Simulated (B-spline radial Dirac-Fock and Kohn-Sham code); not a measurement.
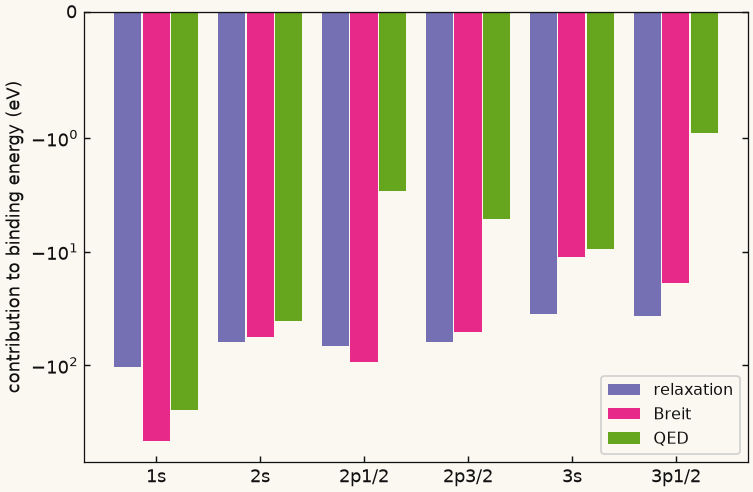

Bars give the relaxation, Breit and QED contributions (eV) to the binding energies of the deepest subshells, counted from the Koopmans value, on an axis that is logarithmic beyond ±1 eV. The figure is for the ion Pa²⁺ in the configuration [Rn] 5f2 6d1. Computed with a radial B-spline solver: Dirac–Fock ΔSCF (average of configuration, Fermi nucleus, Breit and QED terms, no correlation). Open shells are averaged over j.

### Which correction is largest for 1s?

Breit, −462 eV.

### How does the QED term of 2p1/2 compare with that of 1s?

−2.9 eV against −246 eV; the QED terms are weighted to the region near the nucleus, where s electrons have the most density.

### For which subshell is the relaxation energy largest in size?

1s, −104 eV.
